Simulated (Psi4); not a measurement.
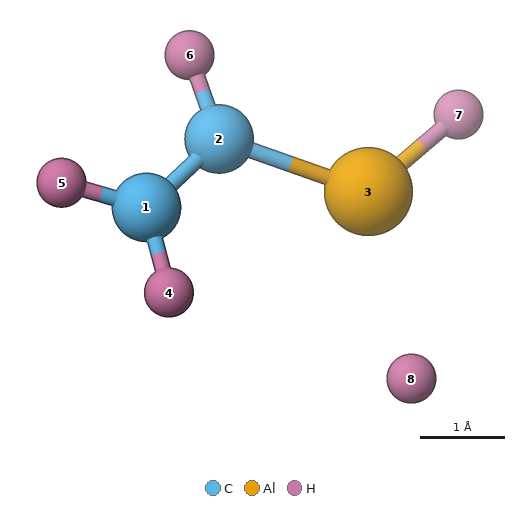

Fig. 1: The structure (ball-and-stick view, seen at a tilt; atoms are numbered from 1 in the order of the input). Sticks mark near contacts.

**C2H5Al: single-point calculation (part 1 of 2)**

System: C2H5Al.
Method: BP86/def2-SVP, UKS (Psi4 1.11).

**What the program printed**
```
:22:28:43,23 INFO     [psi4.driver.task_planner:259] PLANNING Atomic:  keywords={'GUESS_MIX': 1, 'MAX_ATTEMPTS': 5, 'REFERENCE': 'UHF', 'STABILITY_ANALYSIS': 'FOLLOW', 'function_kwargs': {}}
:22:28:43,32 INFO     [psi4.driver.driver:531] Compute energy(): method=scf, basis=def2-svp, molecule=default, nre=82.236897371341

    h
    h
    h

    -----------------------------------------------------------------------

   => Loading Basis Set <=

    Name: DEF2-SVP
    Role: ORBITAL
    Keyword: BASIS

         ---------------------------------------------------------
                                   SCF
                              UHF Reference
                        1 Threads,   1525 MiB Core
         ---------------------------------------------------------

  ==> Geometry <==

    Molecular point group: c1
    Full point group: C1

    Geometry (in Bohr), charge = 0, multiplicity = 1:

       Center              X                  Y                   Z               Mass
    ------------   -----------------  -----------------  -----------------  -----------------
         C           -2.441047238692     2.038455581955    -0.812557040030    12.000000000000
         C           -0.118762798692     1.701706381955     0.123046359970    12.000000000000
         AL           1.264138771308    -1.681470298045     0.357183429970    26.981538530000
         H           -3.588110998692     0.455243031955    -1.452229330030     1.007825032230
         H           -3.319958858692     3.890576151955    -0.991892050030     1.007825032230
         H            0.895264241308     3.393200241955     0.717554199970     1.007825032230
         H            4.010288781308    -2.207947998045     1.445098759970     1.007825032230
         H           -1.361845438692    -5.048138328045    -1.071177400030     1.007825032230

  Running in c1 symmetry.

  Rotational constants: A =      1.01772  B =      0.17937  C =      0.15249 [cm^-1]
  Rotational constants: A =  30510.38536  B =   5377.39735  C =   4571.65377 [MHz]
  Nuclear repulsion =   82.236897371341001

  Charge       = 0
  Multiplicity = 1
  Electrons    = 30
  Nalpha       = 15
  Nbeta        = 15

  ==> Algorithm <==

  SCF Algorithm Type is DF.
  DIIS enabled.
  MOM disabled.
  Fractional occupation disabled.
  Guess Type is SAD.
  Energy threshold   = 1.00e-06
  Density threshold  = 1.00e-06
  Integral threshold = 1.00e-12

  ==> Primary Basis <==

  Basis Set: DEF2-SVP
    Blend: DEF2-SVP
    Number of shells: 35
    Number of basis functions: 71
    Number of Cartesian functions: 74
    Spherical Harmonics?: true
    Max angular momentum: 2

   => Loading Basis Set <=

    Name: (DEF2-SVP AUX)
    Role: JKFIT
    Keyword: DF_BASIS_SCF

  ==> Integral Setup <==

  DFHelper Memory: AOs need 0.016 GiB; user supplied 1.118 GiB.
  SCF_SUBTYPE=INCORE selected. In-core MEM_DF algorithm will be used.
  Using in-core AOs.

  ==> MemDFJK: Density-Fitted J/K Matrices <==

    J tasked:                   Yes
    K tasked:                   Yes
    wK tasked:                   No
    Memory [MiB]:              1144
    Algorithm:                 Core
    Schwarz Cutoff:           1E-12
    Mask sparsity (%):       1.5870
    Fitting Condition:        1E-10

   => Auxiliary Basis Set <=

  Basis Set: (DEF2-SVP AUX)
    Blend: DEF2-UNIVERSAL-JKFIT
    Number of shells: 118
    Number of basis functions: 368
    Number of Cartesian functions: 433
    Spherical Harmonics?: true
    Max angular momentum: 4

  Minimum eigenvalue in the overlap matrix is 3.5340685111E-03.
  Reciprocal condition number of the overlap matrix is 6.7172564448E-04.
    Using symmetric orthogonalization.

  ==> Pre-Iterations <==

  SCF Guess: Superposition of Atomic Densities via on-the-fly atomic UHF (no occupation information).

   -------------------------
    Irrep   Nso     Nmo
   -------------------------
     A         71      71
   -------------------------
    Total      71      71
   -------------------------

  ==> Iterations <==

                           Total Energy        Delta E     RMS |[F,P]|

   @DF-UHF iter SAD:  -319.29401242171059   -3.19294e+02   0.00000e+00
  Mixing beta HOMO/LUMO orbitals (15,16)
   @DF-UHF iter   1:  -320.25356816423556   -9.59556e-01   4.45458e-03 ADIIS/DIIS
   @DF-UHF iter   2:  -319.98735487986937    2.66213e-01   6.62874e-03 ADIIS/DIIS
   @DF-UHF iter   3:  -320.23328328026184   -2.45928e-01   4.72365e-03 ADIIS/DIIS
   @DF-UHF iter   4:  -320.30465962166340   -7.13763e-02   1.02114e-03 ADIIS/DIIS
   @DF-UHF iter   5:  -320.31702554295930   -1.23659e-02   4.04378e-04 ADIIS/DIIS
   @DF-UHF iter   6:  -320.31920742285763   -2.18188e-03   2.10575e-04 ADIIS/DIIS
   @DF-UHF iter   7:  -320.31979613645586   -5.88714e-04   1.06969e-04 ADIIS/DIIS
   @DF-UHF iter   8:  -320.31997186405266   -1.75728e-04   5.84706e-05 DIIS
   @DF-UHF iter   9:  -320.32003783366747   -6.59696e-05   4.66463e-05 DIIS
   @DF-UHF iter  10:  -320.32011368694748   -7.58533e-05   3.93831e-05 DIIS
   @DF-UHF iter  11:  -320.32019643180161   -8.27449e-05   3.32006e-05 DIIS
   @DF-UHF iter  12:  -320.32034072217186   -1.44290e-04   2.12029e-05 DIIS
   @DF-UHF iter  13:  -320.32043151889690   -9.07967e-05   1.26012e-05 DIIS
   @DF-UHF iter  14:  -320.32045739608196   -2.58772e-05   1.02089e-05 DIIS
   @DF-UHF iter  15:  -320.32047666965724   -1.92736e-05   8.47518e-06 DIIS
   @DF-UHF iter  16:  -320.32048224882971   -5.57917e-06   8.29739e-06 DIIS
   @DF-UHF iter  17:  -320.32048193833089    3.10499e-07   8.26188e-06 DIIS
   @DF-UHF iter  18:  -320.32047826985252    3.66848e-06   8.04248e-06 DIIS
   @DF-UHF iter  19:  -320.32046727038698    1.09995e-05   6.89967e-06 DIIS
   @DF-UHF iter  20:  -320.32044687487161    2.03955e-05   3.41042e-06 DIIS
   @DF-UHF iter  21:  -320.32044753734249   -6.62471e-07   1.53469e-06 DIIS
   @DF-UHF iter  22:  -320.32044743678284    1.00560e-07   6.05982e-07 DIIS
  Energy and wave function converged.

    Negative totally symmetric eigenvalue detected: -0.008875
    Wavefunction unstable!
    Lowest UHF->UHF stability eigenvalues:
       A -0.008875

    Rotating orbitals by 0.5 * pi / 2 radians along unstable eigenvector.
    Running SCF again with the rotated orbitals.
   @DF-UHF iter  23:  -320.02235590027152   -3.20022e+02   3.65829e-03 ADIIS/DIIS
   @DF-UHF iter  24:  -320.25675446291831   -2.34399e-01   1.84016e-03 ADIIS/DIIS
   @DF-UHF iter  25:  -320.30276677492481   -4.60123e-02   8.55994e-04 ADIIS/DIIS
   @DF-UHF iter  26:  -320.31196070462829   -9.19393e-03   4.83559e-04 ADIIS/DIIS
   @DF-UHF iter  27:  -320.31615393020655   -4.19323e-03   3.08277e-04 ADIIS/DIIS
   @DF-UHF iter  28:  -320.31944005986628   -3.28613e-03   1.36414e-04 ADIIS/DIIS
   @DF-UHF iter  29:  -320.32031608553541   -8.76026e-04   5.91337e-05 DIIS
   @DF-UHF iter  30:  -320.32048107319758   -1.64988e-04   3.58144e-05 DIIS
   @DF-UHF iter  31:  -320.32055943995800   -7.83668e-05   2.25177e-05 DIIS
   @DF-UHF iter  32:  -320.32059763890345   -3.81989e-05   1.52407e-05 DIIS
   @DF-UHF iter  33:  -320.32061571711245   -1.80782e-05   1.18870e-05 DIIS
   @DF-UHF iter  34:  -320.32062743524335   -1.17181e-05   1.02734e-05 DIIS
   @DF-UHF iter  35:  -320.32063342790036   -5.99266e-06   9.67817e-06 DIIS
   @DF-UHF iter  36:  -320.32064444212102   -1.10142e-05   7.58667e-06 DIIS
   @DF-UHF iter  37:  -320.32065962849674   -1.51864e-05   4.11788e-06 DIIS
   @DF-UHF iter  38:  -320.32066430211779   -4.67362e-06   2.40034e-06 DIIS
   @DF-UHF iter  39:  -320.32066547919408   -1.17708e-06   1.00663e-06 DIIS
   @DF-UHF iter  40:  -320.32066559059541   -1.11401e-07   3.89043e-07 DIIS
    Wavefunction stable under totally symmetric rotations.
    Lowest totally symmetric eigenvalue: 0.006350
    Lowest UHF->UHF stability eigenvalues:
       A 0.006350

    Stability analysis over.

  ==> Post-Iterations <==

   @Spin Contamination Metric:   9.928014419E-02
   @S^2 Expected:                0.000000000E+00
   @S^2 Observed:                9.928014419E-02
   @S   Expected:                0.000000000E+00
   @S   Observed:                0.000000000E+00

    Orbital Energies [Eh]
    ---------------------

    Alpha Occupied:

       1A    -58.493363     2A    -11.260109     3A    -11.227457
       4A     -4.923973     5A     -3.242145     6A     -3.240440
       7A     -3.238451     8A     -1.028217     9A     -0.775540
      10A     -0.644170    11A     -0.585328    12A     -0.523397
      13A     -0.435138    14A     -0.393340    15A     -0.327748

    Alpha Virtual:

      16A      0.034679    17A      0.095485    18A      0.140908
      19A      0.157698    20A      0.170096    21A      0.209242
      22A      0.237864    23A      0.274677    24A      0.298138
      25A      0.436499    26A      0.464721    27A      0.475290
      28A      0.527709    29A      0.577968    30A      0.588202
      31A      0.617650    32A      0.629065    33A      0.648317
      34A      0.692083    35A      0.742412    36A      0.791244
      37A      0.797462    38A      0.834473    39A      0.837503
      40A      0.885229    41A      0.893023    42A      0.926748
      43A      1.007650    44A      1.066209    45A      1.142086
      46A      1.346131    47A      1.443677    48A      1.518223
      49A      1.752850    50A      1.756124    51A      1.783358
      52A      1.805629    53A      1.824067    54A      1.871330
      55A      1.894155    56A      1.934542    57A      1.990454
      58A      2.086347    59A      2.104311    60A      2.178105
      61A      2.318054    62A      2.320102    63A      2.372750
      64A      2.612538    65A      2.618168    66A      2.706719
      67A      2.770107    68A      3.086365    69A      3.117493
      70A      3.325624    71A      3.545925

    Beta Occupied:

       1A    -58.492038     2A    -11.262239     3A    -11.225019
       4A     -4.921607     5A     -3.241102     6A     -3.237792
       7A     -3.235765     8A     -1.029055     9A     -0.773965
      10A     -0.642714    11A     -0.582662    12A     -0.516890
      13A     -0.428823    14A     -0.393941    15A     -0.379485

    Beta Virtual:

      16A      0.039240    17A      0.082628    18A      0.145263
      19A      0.160883    20A      0.177113    21A      0.210775
      22A      0.240235    23A      0.277832    24A      0.298549
      25A      0.443038    26A      0.469731    27A      0.484837
      28A      0.537022    29A      0.586891    30A      0.589564
      31A      0.618796    32A      0.638509    33A      0.653623
      34A      0.691712    35A      0.735821    36A      0.748410
      37A      0.795112    38A      0.835769    39A      0.843127
      40A      0.884154    41A      0.893002    42A      0.928781
      43A      1.010472    44A      1.068201    45A      1.145593
      46A      1.347326    47A      1.439906    48A      1.518480
      49A      1.716373    50A      1.746061    51A      1.755435
      52A      1.809072    53A      1.815250    54A      1.864791
      55A      1.880903    56A      1.933198    57A      1.990617
      58A      2.087975    59A      2.105469    60A      2.177178
      61A      2.318790    62A      2.322751    63A      2.373248
      64A      2.614286    65A      2.616836    66A      2.707543
      67A      2.769965    68A      3.086475    69A      3.117279
      70A      3.325626    71A      3.545955

    Final Occupation by Irrep:
              A
    DOCC [    15 ]
    SOCC [     0 ]
    NA   [    15 ]
    NB   [    15 ]

  @DF-UHF Final Energy:  -320.32066559059541

   => Energetics <=

    Nuclear Repulsion Energy =             82.2368973713410014
    One-Electron Energy =                -604.4132755917742088
    Two-Electron Energy =                 201.8557126298377966
    Total Energy =                       -320.3206655905954108

  UHF NO Occupations:
  HONO-2 :   13  A 1.9999110
  HONO-1 :   14  A 1.9968153
  HONO-0 :   15  A 1.9525879
  LUNO+0 :   16  A 0.0474121
  LUNO+1 :   17  A 0.0031847
  LUNO+2 :   18  A 0.0000890
  LUNO+3 :   19  A 0.0000328

Computation Completed

Properties will be evaluated at   0.000000,   0.000000,   0.000000 [a0]

Properties computed using the SCF density matrix

 Multipole Moments:

 ------------------------------------------------------------------------------------
     Multipole            Electronic (a.u.)      Nuclear  (a.u.)        Total (a.u.)
 ------------------------------------------------------------------------------------

 L = 1.  Multiply by 2.5417464519 to convert [e a0] to [Debye]
 Dipole X            :          2.4248825           -2.2894185            0.1354641
 Dipole Y            :         -0.2176477            1.0647910            0.8471433
 Dipole Z            :          0.9869404           -0.8463253            0.1406150
 Magnitude           :                                                    0.8693532

 ------------------------------------------------------------------------------------

	total time  =          6 seconds =       0.10 minutes

   => Loading Basis Set <=

    Name: DEF2-SVP
    Role: ORBITAL
    Keyword: BASIS

         ---------------------------------------------------------
                                   SCF
                              UKS Reference
                        1 Threads,   1525 MiB Core
         ---------------------------------------------------------

  ==> Geometry <==

    Molecular point group: c1
    Full point group: C1

    Geometry (in Bohr), charge = 0, multiplicity = 1:
```

Cost: the Psi4 run behind this (8 atoms in its input) took 22 s of wall time on one thread of Intel Xeon at 2.5 GHz (Skylake/Cascade Lake). The host was shared with other jobs.
